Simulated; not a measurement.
## Run report: LiCaLa, single-point calculation

LiCaLa (I-4m2, 3 atoms in the cell), computed with DFT with PBE, PAW plane waves, no spin polarisation.

The structure is a generated one, with these elements put on the sites of a known structure type; it need not be a known phase. It belongs to a series of runs on one base structure; here: semilocal partner. Figures and captions count atoms from 1; the log counts them from 0 in places.

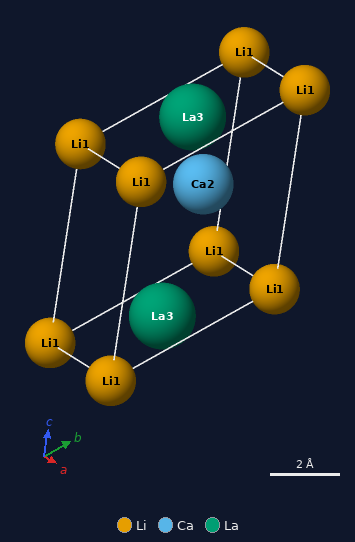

**Figure 1.** The structure (spheres-only view of the cell of the calculation, seen slightly off an axis; atoms are numbered from 1 in the order of the input).

Results in brief:

```tsv
quantity	value
outcome	converged
space group (tolerance 0.01 Å)	I-4m2 (119)
electrons treated	24
free energy	−8269.3128 eV
Fermi energy	2.448 eV
pressure	−2.63 GPa
largest force (length of the vector)	under 0.001 eV/Å
hardware	1 thread of an Arm (aarch64) CPU, shared host
wall time	74 s
peak memory	0.55 GiB
```

Input file:
```yaml
crystal:
  lattice:
    - [0.0, 5.548429, 0.0]
    - [5.548429, 0.0, 0.0]
    - [2.774215, 2.774215, -5.84009]
  atoms:
    - { symbol: Li, position: [0.0, 0.0, 0.0] }
    - { symbol: Ca, position: [0.25, 0.75, 0.5] }
    - { symbol: La, position: [0.5, 0.5, 0.0] }
  symmetry: { tolerance: 0.0003 }
kpoints:
  mp_grid: { grid: [7, 7, 7], shift: [0, 0, 0] }
  band_path:
    path:
      - [0.0, 0.0, 0.0]
      - [-0.5, 0.5, 0.0]
      - [-0.5, 0.5, -0.25]
      - [-0.5, 0.0, -0.5]
      - [0.0, 0.0, 0.0]
      - [0.0, 0.0, -0.5]
      - [-0.38717353, 0.0, -0.69358677]
      - [-0.61282647, 0.0, -0.30641323]
      - [0.0, 0.0, 0.0]
      - [-0.5, 0.5, 0.0]
      - [-0.61282647, 0.38717353, -0.11282647]
    npoints: 6
magnetization:
  spin_polarized: false
scf:
  occupations: { method: fermi_dirac }
  lower_state_search: "off"
  max_iter: 200
hamiltonian:
  pseudopotentials: { kind: paw }
  xc: pbe
basis:
  ecutwfc: 420
  fft_grid_basis: typed
output:
  forces: true
  stress: true
  eigenvalues: true
  bader: true
  populations: true
  elf: true
  write_potential: true
  volumetric_format: npy
  dos:
    e_range: [-12, 8]
    de: 0.05
    projected: { site_lists: { Ca: [Ca], La: [La], Li: [Li] } }
checkpoint:
  read: saved_state
```

Output:
```
Warning: checkpoint.read: basis.xc_grid differs: saved 1, current 2 (points along each axis for each point of the dense box; where the key is left out runs that use forces, runs that use the stress, dielectric runs by a finite field, finite-displacement phonons, runs of phonons.displacement_patterns under a GGA or a meta-GGA, phonons by method: dfpt, dielectric runs by the response, runs on support functions, runs on PAW files under a meta-GGA or a hybrid on one, runs at kind: all_electron or under a hybrid on a GGA, runs under a text's formulas of a gradient, and runs on PAW files that evaluate rPW86 or Becke's exchange or LYP's correlation can take a finer level, which can go by the root key accuracy; a number is taken as typed: the saved number, typed, holds this deck to the state's level, where the deck is accepted there); the SCF iterates at this deck's level from the saved density; a trajectory continued from that state goes on on another energy surface; basis.xc_grid: 1, typed and accepted, keeps it on the saved one
La: projections on atomic orbitals take those of the free atom [Kr 4d10] 4f0 5s2 5p6 5d1 6s2, of charge +0.00 (hamiltonian.pseudopotentials.projection_atoms); the dataset's partial waves leave at most 1.9e-5 of an orbital's norm unspanned inside its sphere
band count auto-derived: 17, from the close of a first SCF at 16 (N_el = 24.0; filled up to band 12; 16 by the electrons, moments and atoms)
Engine: dft, aarch64-unknown-linux-gnu
Pseudopotentials: kind: paw
Pseudopotential: Li, paw, valence charge 3, recommended cutoff 420 eV (normal), Li.paw
Pseudopotential: Ca, paw, valence charge 10, recommended cutoff 420 eV (normal), Ca.paw
Pseudopotential: La, paw, valence charge 11, recommended cutoff 420 eV (normal), La.paw
Functional definition: PBE
  parameter kappa = 0.804
  parameter beta = 0.06672455060314922
  exchange = pbe_x(kappa = kappa, mu = beta*pi^2/3)
  correlation = pbe_c(beta = beta)
Crystal: 3 atoms, lattice volume = 179.788 Å³
Basis set: ecut = 420 eV, 3523 PW (Γ), exchange–correlation on 80×80×96 points (8 copies of the dense FFT grid, shifted against one another)
Bands: 16, of which v1, the nominal top of the filled ones, is band 12 counted from 1 (11 counted from 0)
Symmetry: 8 space group operations
Space group: I-4m2 (ITA 119), of the structure as read, at distance tolerance 1.7e-3 Å
k-points: 40 of 343 (time reversal used)
Non-local potential: Li, projectors of the file, l = 0: 3, l = 1: 2, l = 2: 1
Non-local potential: Ca, projectors of the file, l = 0: 3, l = 1: 2, l = 2: 2
Non-local potential: La, projectors of the file, l = 0: 3, l = 1: 2, l = 2: 2, l = 3: 3
PAW form: soft (Blöchl's): semilocal exchange-correlation on the pseudo side does not see the compensation charge
PAW one-centre angular grid: Li, 110 points (default); XC on 64 Gauss nodes
PAW one-centre angular grid: Ca, 110 points (default); XC on 64 Gauss nodes
PAW one-centre angular grid: La, 590 points (default); XC on 64 Gauss nodes
Initial density: read from a saved state, or passed on in memory by an earlier SCF of this step, an earlier step, the calling program or the single point that the run made first
Initial wavefunctions: pseudopotential atomic-orbital guess
Functional: x = pbe(κ = 0.804, μ = 0.2195149727645171), c = pbe(β = 0.06672455060314922)
iter 1 solved again at ethr=1.62e-5 eV; its pass at ethr=3.10e-3 eV (dr2=3.89e-3 eV) is discarded
SCF iter   1: F=—  HF=-8269.309303 eV  |F-HF|=—  |Δ(HF+E_count)|=         —  Δρ=1.34e-3  dr2=4.90e-3  ethr=1.62e-5  ⟨swp⟩=3.2  Hψ=5125  notcnv=0
preconditioner: auto → Kerker (q_TF=auto, 1.950 Å⁻¹)  [metal: Δε(μ)=0.009 eV  Ē_g=1.255 eV  σ=0.100 eV  W_gap=0.02  n_scr=22 (ndim 8)  ℏωp=6.8 eV  f_vac=0.000  D(μ)=6.34/eV (n_scr^D=44)]
SCF iter   2: F=—  HF=-8269.308789 eV  |F-HF|=—  |Δ(HF+E_count)|=   5.14e-4  Δρ=3.36e-4  dr2=3.50e-4  ethr=1.62e-5  ⟨swp⟩=2.1  Hψ=845  notcnv=0
SCF iter   3: F=—  HF=-8269.308778 eV  |F-HF|=—  |Δ(HF+E_count)|=   1.14e-5  Δρ=1.02e-4  dr2=2.36e-5  ethr=1.46e-6  ⟨swp⟩=2.7  Hψ=1169  notcnv=0
SCF iter   4: F=—  HF=-8269.308795 eV  |F-HF|=—  |Δ(HF+E_count)|=   1.72e-5  Δρ=6.08e-5  dr2=1.40e-5  ethr=9.84e-8  ⟨swp⟩=4.0  Hψ=1085  notcnv=0
SCF iter   5: F=—  HF=-8269.308794 eV  |F-HF|=—  |Δ(HF+E_count)|=   6.93e-7  Δρ=2.26e-5  dr2=1.75e-6  ethr=5.82e-8  ⟨swp⟩=2.0  Hψ=849  notcnv=0
SCF iter   6: F=—  HF=-8269.308794 eV  |F-HF|=—  |Δ(HF+E_count)|=   4.36e-8  Δρ=6.50e-6  dr2=1.77e-7  ethr=7.29e-9  ⟨swp⟩=4.2  Hψ=1101  notcnv=0
SCF iter   7: F=-8269.308794 eV  HF=-8269.308794 eV  |F-HF|=1.54e-8  |Δ(HF+E_count)|=   1.52e-7  Δρ=3.52e-6  dr2=3.87e-8  ethr=4.17e-10  ⟨swp⟩=6.1  Hψ=3147  notcnv=0
SCF 1, on 16 bands, converged in 7 iterations: F = -8269.308794 eV; the run's SCF on all bands comes behind
  greatest PAW one-centre occupation: 1.000 electrons in one spin orbital (limit 2), on the Li atom at site 0 (counted from 0), in its partial waves of l = 0
The result of the SCF on 16 bands, without a stress, told ahead of the SCF on all bands, whose result is the run's:
SCF converged after 7 iterations
Free energy (F): -8269.308794 eV
Harris-Foulkes:  -8269.308794 eV  (|F-HF|=1.54e-8)
Internal energy: -8269.083378 eV  (E = F + TS)
E sigma→0 (E₀):  -8269.196086 eV
Entropy (-TS):   -0.225416 eV (-75.139 meV/atom)
Fermi energy:    2.447060 eV
--- Per-component energies (eV) ---
  E_band       = -442.617685
  E_kinetic    = 478.383134
  E_local      = -1816.587613  (includes V_loc(G=0)·N_el)
  E_nonlocal   = 126.976643
  E_hartree    = 615.483783
  E_xc         = -278.529675
  E_vxc        = -320.846392  (∫ρ·V_xc dr)
  E_paw        = -6296.276470  (= ΣΔE_a)
  E_vpaw       = -141.510300  (= ΣTr[D̂ρ^β])
  E_aug_tail   = 0.000009  (compensation charges beyond the density's cutoff)
  E_ewald      = -1098.533189
  E_smearing   = -0.225416  (= −TS)
  E_closure    = -0.000000  (closes the sum)
  Σ components = -8269.308794   (vs F -8269.308794, Δ=0.00e0)
--- Forces (eV/Å), atoms counted from 1 ---
  atom   1  Li    -0.00000000     0.00000000     0.00000000
  atom   2  Ca    -0.00000000     0.00000000     0.00000000
  atom   3  La    -0.00000000     0.00000000     0.00000000
  max |Σ_I F_I| component: 3.99e-17 eV/Å
--- Band table (eV; the first three rows and the last of 40) ---
  k-point 0: bands = ["-44.6160", "-40.2442", "-31.7259", "-21.2276", "-21.2276", "-21.1461", "-15.3690", "-15.3006", "-15.3006", "-0.3449", "2.3118", "2.5435", "2.8877", "2.9127", "2.9127", "2.9285"]
  k-point 1: bands = ["-44.6160", "-40.2442", "-31.7259", "-21.2276", "-21.2276", "-21.1460", "-15.3695", "-15.3006", "-15.3006", "-0.2431", "2.1284", "2.4825", "2.9048", "2.9048", "2.9108", "2.9372"]
  k-point 2: bands = ["-44.6160", "-40.2442", "-31.7259", "-21.2276", "-21.2276", "-21.1458", "-15.3704", "-15.3005", "-15.3005", "0.0534", "1.7056", "2.3815", "2.8890", "2.8890", "2.8994", "2.9510"]
  k-point 39: bands = ["-44.6160", "-40.2441", "-31.7255", "-21.2285", "-21.2283", "-21.1459", "-15.3683", "-15.3105", "-15.3094", "1.3132", "1.8656", "2.2789", "2.6994", "2.7328", "2.8502", "2.9209"]
Of that result alone: the bands leave out some 2.541e-2 electrons a cell, over the threshold 1e-3 (by scf.eigensolver.empty_state_threshold): the first level above them, at 2.9295 eV, would hold 1.593e-2 of 2 at k-index 39, k = (0.4286, 0.4286, 0.4286) — in the run's first SCF, on fewer bands than the run's own 17
Bands: 17, of which v1, the nominal top of the filled ones, is band 12 counted from 1 (11 counted from 0)
Initial density: handed on by an earlier stage of this run
iter 1 solved again at ethr=5.05e-5 eV; its pass at ethr=3.10e-3 eV (dr2=1.21e-2 eV) is discarded
SCF iter   1: F=—  HF=-8269.313512 eV  |F-HF|=—  |Δ(HF+E_count)|=         —  Δρ=1.79e-3  dr2=7.72e-3  ethr=5.05e-5  ⟨swp⟩=1.1  Hψ=18749  notcnv=0
automatic band count: the SCF goes on with 22 bands, as 17 were too few: the levels above may hold too much charge
automatic band count: the SCF goes on with 32 bands, as 22 were too few: the levels above may hold too much charge
preconditioner: auto → Kerker (q_TF=auto, 1.950 Å⁻¹)  [metal: Δε(μ)=0.011 eV  Ē_g=2.517 eV  σ=0.100 eV  W_gap=0.03  n_scr=22 (ndim 8)  ℏωp=6.8 eV  f_vac=0.000  D(μ)=6.89/eV (n_scr^D=60)]
SCF iter   2: F=—  HF=-8269.313028 eV  |F-HF|=—  |Δ(HF+E_count)|=   4.84e-4  Δρ=9.91e-4  dr2=2.54e-3  ethr=3.22e-5  ⟨swp⟩=1.0  Hψ=1280  notcnv=0
SCF iter   3: F=—  HF=-8269.312780 eV  |F-HF|=—  |Δ(HF+E_count)|=   2.48e-4  Δρ=1.11e-4  dr2=4.77e-5  ethr=1.06e-5  ⟨swp⟩=1.1  Hψ=1284  notcnv=0
SCF iter   4: F=—  HF=-8269.312771 eV  |F-HF|=—  |Δ(HF+E_count)|=   9.21e-6  Δρ=2.13e-5  dr2=1.09e-6  ethr=1.99e-7  ⟨swp⟩=2.0  Hψ=1391  notcnv=0
iter 5 did not close the SCF: its close was put off for the readings that it lacked (scf_convergence_deferred on its scf_iter line)
SCF iter   5: F=-8269.312771 eV  HF=-8269.312771 eV  |F-HF|=1.12e-9  |Δ(HF+E_count)|=   5.17e-8  Δρ=3.91e-6  dr2=9.21e-8  ethr=4.55e-9  ⟨swp⟩=1.1  Hψ=1289  notcnv=0
SCF iter   6: F=-8269.312771 eV  HF=-8269.312771 eV  |F-HF|=8.75e-10  |Δ(HF+E_count)|=   1.42e-8  Δρ=1.62e-6  dr2=1.41e-8  ethr=3.84e-10  ⟨swp⟩=6.6  Hψ=6221  notcnv=0
SCF 2 converged in 6 iterations: F = -8269.312771 eV  dr2 = 1.41e-8
```

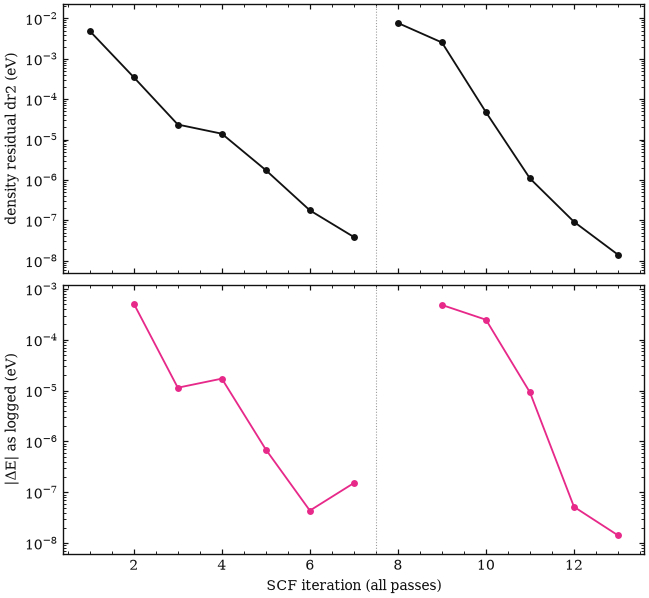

**Figure 2.** Convergence of the self-consistent field: density residual dr2 and size of the energy change against the SCF iteration. The dotted line parts a first SCF on fewer bands from the closing SCF on all bands, which starts from the first one's density. The passes take 7 and 6 iterations.

```
NSCF: frozen V_eff on 61 k-points
SCF converged after 13 iterations (7 of them on 16 bands)
Free energy (F): -8269.312771 eV
Harris-Foulkes:  -8269.312771 eV  (|F-HF|=8.75e-10)
Internal energy: -8269.073309 eV  (E = F + TS)
E sigma→0 (E₀):  -8269.193040 eV
Entropy (-TS):   -0.239462 eV (-79.821 meV/atom)
Fermi energy:    2.448205 eV
--- Per-component energies (eV) ---
  E_band       = -442.439006
  E_kinetic    = 478.287938
  E_local      = -1816.839307  (includes V_loc(G=0)·N_el)
  E_nonlocal   = 127.276412
  E_hartree    = 615.648035
  E_xc         = -278.457480
  E_vxc        = -320.756921  (∫ρ·V_xc dr)
  E_paw        = -6296.455727  (= ΣΔE_a)
  E_vpaw       = -141.700640  (= ΣTr[D̂ρ^β])
  E_aug_tail   = 0.000009  (compensation charges beyond the density's cutoff)
  E_ewald      = -1098.533189
  E_smearing   = -0.239462  (= −TS)
  E_closure    = 0.000000  (closes the sum)
  Σ components = -8269.312771   (vs F -8269.312771, Δ=0.00e0)
--- Forces (eV/Å), atoms counted from 1 ---
  atom   1  Li    -0.00000000     0.00000000     0.00000000
  atom   2  Ca    -0.00000000     0.00000000     0.00000000
  atom   3  La    -0.00000000     0.00000000     0.00000000
  max |Σ_I F_I| component: 5.72e-17 eV/Å
--- Stress (GPa, compression-positive) ---
       -3.121882       0.000000      -0.000000
        0.000000      -3.121882      -0.000000
       -0.000000      -0.000000      -1.634497
  P = ⅓ Tr σ = -2.6261 GPa (-26.261 kbar)
--- Band table (eV; the first three rows and the last of 40) ---
  k-point 0: bands = ["-44.6159", "-40.2458", "-31.7001", "-21.2292", "-21.2292", "-21.1480", "-15.3506", "-15.2802", "-15.2802", "-0.3448", "2.3148", "2.5489", "2.9221", "2.9422", "2.9422", "2.9710", "2.9929", "2.9929", "3.0245", "3.1138", "3.1138", "3.5612", "3.8054", "4.1206", "4.1206", "4.2808", "4.8948", "5.0869", "6.5097", "6.5097", "6.7996", "7.6024"]
  k-point 1: bands = ["-44.6159", "-40.2458", "-31.7001", "-21.2292", "-21.2292", "-21.1480", "-15.3510", "-15.2801", "-15.2801", "-0.2430", "2.1308", "2.4871", "2.9349", "2.9349", "2.9478", "2.9795", "2.9967", "2.9967", "3.0199", "3.1155", "3.1155", "3.5964", "3.7224", "4.1062", "4.1678", "4.1678", "5.0371", "5.0586", "6.3517", "6.3517", "7.0904", "7.6083"]
  k-point 2: bands = ["-44.6159", "-40.2458", "-31.7001", "-21.2292", "-21.2292", "-21.1477", "-15.3520", "-15.2801", "-15.2801", "0.0535", "1.7066", "2.3853", "2.9186", "2.9186", "2.9324", "2.9923", "2.9999", "2.9999", "3.0108", "3.1236", "3.1236", "3.1624", "3.6826", "4.3027", "4.3027", "4.4462", "4.9175", "5.2420", "5.9700", "5.9700", "7.5189", "7.6483"]
  k-point 39: bands = ["-44.6159", "-40.2458", "-31.6997", "-21.2301", "-21.2298", "-21.1478", "-15.3498", "-15.2901", "-15.2890", "1.3138", "1.8675", "2.2816", "2.7075", "2.7374", "2.8806", "2.9622", "2.9691", "3.0179", "3.0474", "3.0548", "3.0646", "3.3547", "3.6528", "3.8233", "4.0046", "4.7296", "4.7926", "5.0514", "5.0661", "5.3653", "6.7453", "6.9234"]
--- Löwdin populations: 3 sites ---
  site symbol       q [e]
     0     Li      3.0217
     1     Ca      9.1217
     2     La     11.3310
  spilling = 0.021903 (of n_electrons = 24.000000)
--- Bader charges: 3 sites ---
  site symbol  charge [e]  shift [e]
     0     Li      0.7154     0.0023
     1     Ca     -0.2055     0.0012
     2     La     -0.5100     0.0010
  estimated error of the sums over rays = 4.9e-4 e
```

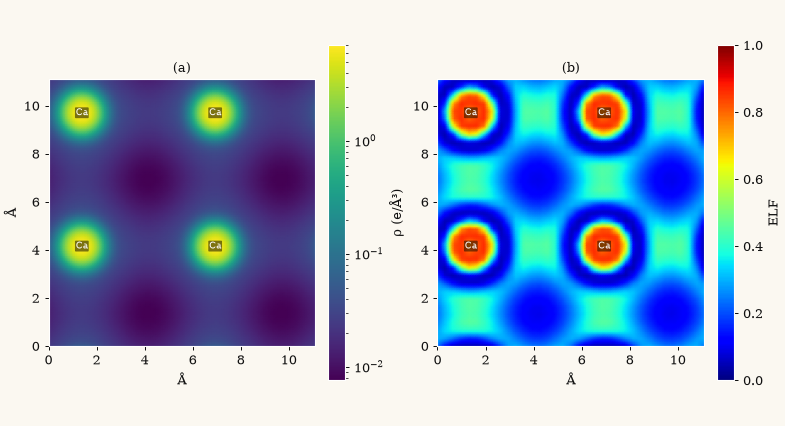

**Figure 3.** (a) valence pseudo-density; (b) electron localisation function on the plane of lattice vectors 1 and 2 of the input at fractional height 0.500 along vector 3, 2 × 2 cells, interpolated from points about 0.3 Å apart. The plane passes within 0.2 Å of Ca sites. The density in this plane falls to 0.0076 e/Å³ at its lowest. The fields are smooth PAW fields, not the true ones close to the nuclei.
